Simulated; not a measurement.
## Run report: SrCu2As2, single-point calculation

- system: SrCu2As2 (I4/mmm, 5 atoms in the cell)
- method: DFT, PBE, plane waves, PAW, no spin polarisation

Figures and captions count atoms from 1; the log counts them from 0 in places.

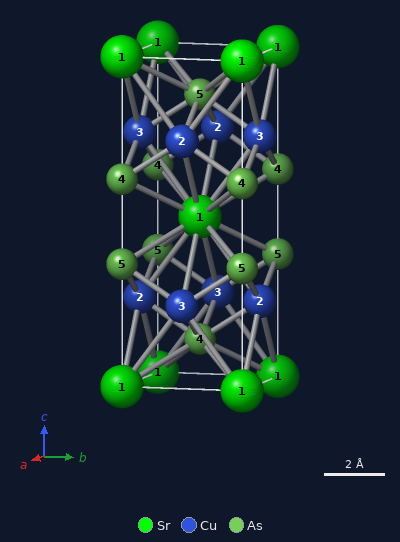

The structure as given in the input (ball-and-stick view of the cell 2 times as large as that of the calculation, set on its symmetry axes, seen slightly off an axis; atoms are numbered from 1 in the order of the input).

Input:
```yaml
crystal:
  lattice:
    - [-2.0941938399, 2.0941938399, 5.5537224396]
    - [2.0941938399, -2.0941938399, 5.5537224396]
    - [2.0941938399, 2.0941938399, -5.5537224396]
  atoms:
    - { symbol: Sr, position: [0.0, 0.0, 0.0] }
    - { symbol: Cu, position: [0.25, 0.75, 0.5] }
    - { symbol: Cu, position: [0.75, 0.25, 0.5] }
    - { symbol: As, position: [0.628849665, 0.628849665, 0.0] }
    - { symbol: As, position: [0.371150335, 0.371150335, 0.0] }
basis:
  ecutwfc: 300
  ecutrho_ratio: 4
kpoints:
  mp_grid: { grid: [6, 6, 6] }
hamiltonian:
  xc: pbe
scf:
  occupations: { method: gaussian, width: 0.05 }
output:
  forces: true
  stress: true
  eigenvalues: true
```

Launched with:
```bash
dft run input.yaml --threads 1 --pin off --max-ram 2560MiB --backend cpu --events-out ev --progress --plain --runs-dir out
```

Output:
```
Warning: basis.ecutwfc = 300 eV is below the records' recommended 420 eV, and the density's cutoff is lower with it unless basis.ecutrho_ratio is high enough to keep the records' density cutoff: compare with a run at a higher cutoff
Warning: basis.ecutrho_ratio = 4 (ecutrho = 1200 eV) is below the records' recommended 1680 eV
basis.fft_grid_basis auto: the FFT boxes are laid along the combinations [[1, 0, 1], [0, 1, 1], [0, 0, 1]] of the cell's own vectors, 4.188, 4.188 and 6.294 Å long. The dense box has 24×24×36 points. Along the cell's own vectors, as sized, it would have 36×36×36, 2.25 times as many. Of the 16 symmetry operations that the crystal satisfies within crystal.symmetry.tolerance (time reversal apart; of a slab, those that keep its plane) the dense box along the cell's own vectors carries 16, and the one as laid loses 12 of those. basis.fft_grid_basis: typed keeps the cell's own vectors: state it where this run's energies or levels are differenced outside the engine with another run's, or held beside a run that keeps those vectors.
Engine: dft, aarch64-unknown-linux-gnu
Pseudopotentials: kind: paw
Pseudopotential: Sr, paw, valence charge 10, recommended cutoff 420 eV (normal), Sr.paw
Pseudopotential: Cu, paw, valence charge 19, recommended cutoff 420 eV (normal), Cu.paw
Pseudopotential: As, paw, valence charge 15, recommended cutoff 420 eV (normal), As.paw
Functional definition: PBE
  parameter kappa = 0.804
  parameter beta = 0.06672455060314922
  exchange = pbe_x(kappa = kappa, mu = beta*pi^2/3)
  correlation = pbe_c(beta = beta)
Crystal: 5 atoms, lattice volume = 97.427 Å³
Basis set: ecut = 300 eV, 1135 PW (Γ), FFT grids on a1+a3, a2+a3, a3, exchange–correlation on 48×48×72 points (8 copies of the dense FFT grid, shifted against one another)
Bands: 47, of which v1, the nominal top of the filled ones, is band 39 counted from 1 (38 counted from 0)
Symmetry: 16 space group operations
Space group: I4/mmm (ITA 139), of the structure as read, at distance tolerance 4.6e-5 Å
k-points: 30 of 216
Non-local potential: Sr, projectors of the file, l = 0: 3, l = 1: 2, l = 2: 2
Non-local potential: Cu, projectors of the file, l = 0: 3, l = 1: 2, l = 2: 3, l = 3: 1
Non-local potential: As, projectors of the file, l = 0: 2, l = 1: 2, l = 2: 3, l = 3: 1
PAW form: soft (Blöchl's): semilocal exchange-correlation on the pseudo side does not see the compensation charge
PAW one-centre angular grid: Sr, 110 points (default); XC on 64 Gauss nodes
PAW one-centre angular grid: Cu, 590 points (default); XC on 64 Gauss nodes
PAW one-centre angular grid: As, 590 points (default); XC on 64 Gauss nodes
Initial density: superposition of atomic densities (neutral atoms: chi_scale 0, normalization atom), corrected by the library's trained network
Initial wavefunctions: pseudopotential atomic-orbital guess
Functional: x = pbe(κ = 0.804, μ = 0.2195149727645171), c = pbe(β = 0.06672455060314922)
SCF iter   1: F=—  HF=-26508.788337 eV  |F-HF|=—  |Δ(HF+E_count)|=         —  Δρ=2.81e-3  dr2=7.55e-3  ethr=1.77e-3  ⟨swp⟩=7.1  Hψ=5649  notcnv=0  defer=8
preconditioner: auto → Kerker (q_TF=auto, 2.629 Å⁻¹)  [metal: Δε(μ)=0.013 eV  Ē_g=9.718 eV  σ=0.050 eV  W_gap=0.15  n_scr=32 (ndim 8)  ℏωp=23.8 eV  f_vac=0.002  D(μ)=1.37/eV (n_scr^D=2)]
SCF iter   2: F=—  HF=-26508.770498 eV  |F-HF|=—  |Δ(HF+E_count)|=   1.78e-2  Δρ=7.83e-3  dr2=4.19e-2  ethr=9.68e-6  ⟨swp⟩=2.1  Hψ=2986  notcnv=0  defer=63
SCF iter   3: F=—  HF=-26508.765356 eV  |F-HF|=—  |Δ(HF+E_count)|=   5.14e-3  Δρ=2.70e-3  dr2=7.10e-3  ethr=9.68e-6  ⟨swp⟩=2.0  Hψ=1752  notcnv=0  defer=63
SCF iter   4: F=—  HF=-26508.762521 eV  |F-HF|=—  |Δ(HF+E_count)|=   2.83e-3  Δρ=3.10e-4  dr2=2.57e-4  ethr=9.10e-6  ⟨swp⟩=2.0  Hψ=1713  notcnv=0  defer=63
SCF iter   5: F=—  HF=-26508.762628 eV  |F-HF|=—  |Δ(HF+E_count)|=   1.07e-4  Δρ=2.07e-4  dr2=5.82e-5  ethr=3.30e-7  ⟨swp⟩=2.0  Hψ=2261  notcnv=0  defer=63
SCF iter   6: F=—  HF=-26508.762634 eV  |F-HF|=—  |Δ(HF+E_count)|=   5.59e-6  Δρ=6.67e-5  dr2=1.61e-5  ethr=7.46e-8  ⟨swp⟩=2.0  Hψ=2262  notcnv=0  defer=63
SCF iter   7: F=—  HF=-26508.762631 eV  |F-HF|=—  |Δ(HF+E_count)|=   3.23e-6  Δρ=2.94e-5  dr2=3.04e-6  ethr=2.07e-8  ⟨swp⟩=2.1  Hψ=2259  notcnv=0  defer=63
SCF iter   8: F=-26508.762630 eV  HF=-26508.762630 eV  |F-HF|=4.43e-8  |Δ(HF+E_count)|=   6.55e-7  Δρ=6.69e-6  dr2=8.09e-8  ethr=1.28e-10  ⟨swp⟩=9.1  Hψ=6404  notcnv=0
SCF 1 converged in 8 iterations: F = -26508.762630 eV  dr2 = 8.09e-8
  greatest PAW one-centre occupation: 1.000 electrons in one spin orbital (limit 2), on the Cu atom at site 2 (counted from 0), in its partial waves of l = 0
SCF converged after 8 iterations
Free energy (F): -26508.762630 eV
Harris-Foulkes:  -26508.762630 eV  (|F-HF|=4.43e-8)
Internal energy: -26508.761068 eV  (E = F + TS)
E sigma→0 (E₀):  -26508.761849 eV
Entropy (-TS):   -0.001562 eV (-0.312 meV/atom)
Fermi energy:    11.919006 eV
--- Per-component energies (eV) ---
  E_band       = -1398.090871
  E_kinetic    = 1051.155566
  E_local      = -15313.896654  (includes V_loc(G=0)·N_el)
  E_nonlocal   = -324.267167
  E_hartree    = 7141.805812
  E_xc         = -510.100488
  E_vxc        = -550.804126  (∫ρ·V_xc dr)
  E_paw        = -9722.414645  (= ΣΔE_a)
  E_vpaw       = -543.878060  (= ΣTr[D̂ρ^β])
  E_aug_tail   = -0.008240  (compensation charges beyond the density's cutoff)
  E_ewald      = -8831.035252
  E_smearing   = -0.001562  (= −TS)
  E_closure    = -0.000000  (closes the sum)
  Σ components = -26508.762630   (vs F -26508.762630, Δ=0.00e0)
--- Forces (eV/Å), atoms counted from 1 ---
  atom   1  Sr    -0.00000000     0.00000000    -0.00000000
  atom   2  Cu     0.00000000     0.00000000     0.00000000
  atom   3  Cu     0.00000000     0.00000000     0.00000000
  atom   4  As     0.00000000    -0.00000000     0.00012890
  atom   5  As     0.00000000    -0.00000000    -0.00012890
  max |Σ_I F_I| component: 6.07e-18 eV/Å
--- Stress (GPa, compression-positive) ---
       -0.016029      -0.000000       0.000000
       -0.000000      -0.016029       0.000000
       -0.000000      -0.000000       0.036010
  P = ⅓ Tr σ = 0.0013 GPa (0.013 kbar)
--- Band table (eV; the first three rows and the last of 30) ---
  k-point 0: bands = ["-101.0744", "-101.0737", "-58.4487", "-58.4487", "-58.4434", "-58.4430", "-58.4389", "-58.4389", "-23.8967", "-23.8727", "-23.8727", "-23.8715", "-23.8642", "-23.8642", "-23.8025", "-23.7997", "-23.7995", "-23.7992", "-23.5293", "-5.6100", "-5.5420", "-5.5420", "-0.6393", "1.6234", "5.9360", "7.7740", "7.7740", "8.0896", "8.2062", "8.5074", "8.5074", "8.9332", "9.0456", "9.1564", "9.4885", "9.8453", "9.8453", "11.9049", "11.9049", "12.5118", "13.7123", "14.0205", "14.0876", "15.9990", "16.2342", "16.8584", "17.6531"]
  k-point 1: bands = ["-101.0748", "-101.0743", "-58.4485", "-58.4475", "-58.4440", "-58.4427", "-58.4419", "-58.4395", "-23.8967", "-23.8741", "-23.8726", "-23.8711", "-23.8653", "-23.8651", "-23.8031", "-23.8022", "-23.8003", "-23.7978", "-23.5248", "-5.6021", "-5.5938", "-5.5773", "-0.3154", "1.5765", "6.1921", "7.4028", "7.8512", "7.8851", "8.1870", "8.3300", "8.6419", "8.8940", "8.9886", "9.0331", "9.0549", "9.5913", "9.8620", "10.7992", "10.8606", "14.0047", "14.3350", "14.7106", "15.5280", "15.7294", "16.6377", "17.0221", "17.5013"]
  k-point 2: bands = ["-101.0743", "-101.0732", "-58.4499", "-58.4474", "-58.4437", "-58.4428", "-58.4399", "-58.4386", "-23.8965", "-23.8742", "-23.8713", "-23.8706", "-23.8666", "-23.8649", "-23.8031", "-23.8013", "-23.8013", "-23.7978", "-23.5153", "-5.6727", "-5.6475", "-5.5662", "0.2425", "1.5465", "6.1741", "6.7712", "7.5552", "8.0366", "8.3064", "8.5067", "8.7109", "8.7555", "8.9075", "8.9719", "9.0004", "9.1123", "9.8123", "9.9491", "10.2792", "12.5910", "14.4542", "14.7164", "15.8148", "16.7085", "16.9419", "17.2808", "18.8464"]
  k-point 29: bands = ["-101.0771", "-101.0731", "-58.4508", "-58.4508", "-58.4450", "-58.4448", "-58.4377", "-58.4377", "-23.8975", "-23.8751", "-23.8751", "-23.8719", "-23.8647", "-23.8647", "-23.8031", "-23.8020", "-23.7986", "-23.7986", "-23.5291", "-5.6374", "-5.5425", "-5.5425", "0.2517", "0.3212", "6.9311", "7.7986", "7.7986", "8.0013", "8.2229", "8.3683", "8.3683", "8.8184", "9.1487", "9.4792", "9.8214", "9.8214", "10.7088", "10.7702", "12.2787", "12.6645", "12.6645", "13.2051", "16.2260", "16.2770", "16.4736", "16.6375", "16.6393"]
```

Key numbers:

| quantity | value |
| --- | --- |
| outcome | converged |
| space group (tolerance 0.01 Å) | I4/mmm (139) |
| electrons treated | 78 |
| free energy | −26508.7626 eV |
| Fermi energy | 11.919 eV |
| gap on the k-point mesh | none (metallic) |
| pressure | 0.00 GPa |
| largest force (length of the vector) | under 0.001 eV/Å |
| hardware | 1 thread of Arm Neoverse V2, 24 GiB of memory available, shared host |
| wall time | 5.2 s |
| peak memory | 0.37 GiB |

Notes:

Settings chosen away from the usual ones: no spin polarisation. These settings are looser than, or depart from, a standard set-up, so the numbers are not reference values for this system. Warnings of the run: the cutoff is below the recommended one.
